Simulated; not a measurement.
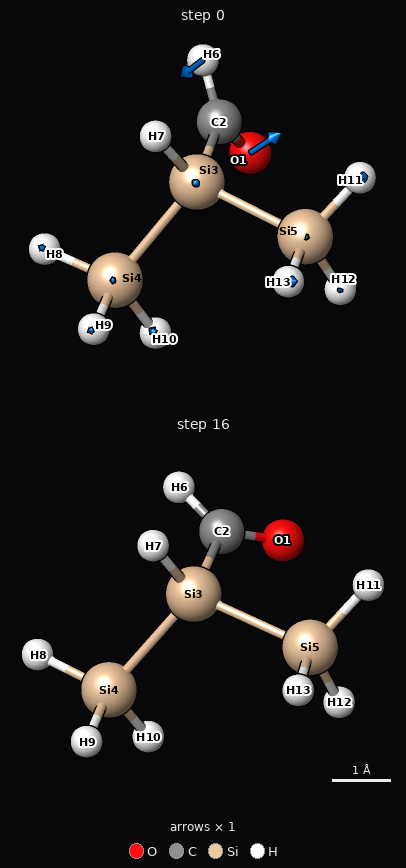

The structure of CH₈OSi₃ (coarse preliminary run) before (top) and after (bottom) a relaxation, at one scale. The blue arrows give the displacements, at their true length.

A ball-and-stick model, seen at a tilt.

The start comes from a force field.

All numbers below come from RKS PBE-D4/def2-SVP. Set-up: force threshold 0.03 eV/Å; at most 200 steps.

Question: What changed between the two?

Answer: The atom that moves furthest after the best rigid fit is O1 (0.77 Å). Largest moves by element: O 0.77 Å, H 0.67 Å, Si 0.14 Å, C 0.04 Å. Some distances before and after: C2–Si3 1.824 → 1.953 Å, Si5–H13 1.428 → 1.506 Å, Si3–Si5 2.277 → 2.351 Å, Si4–H9 1.441 → 1.506 Å. Bond angles that change, for instance: C2–Si3–Si5 110.6° → 104.5°, O1–C2–H6 126.1° → 120.5°, O1–C2–Si3 116.0° → 120.9°. Among other motions, groups turn about C2–Si3 by about 40°. Over 12 accepted moves (16 points after the start) the energy falls by 0.487 eV. The largest force component goes from 3.2 to 0.024 eV/Å. The line search rejected the trial steps at points 6, 8, 12, 14 of the run, counted from 0.

Time and hardware: the run behind this (13 atoms in its input) needed 26 s of wall time on 4 threads of Arm Neoverse V1. Launch command: `dft run in.yaml --threads 4 --pin off --events-out ev --progress --plain --max-ram 10444MiB`. The host was shared, so the time is rough. The program was a development build.
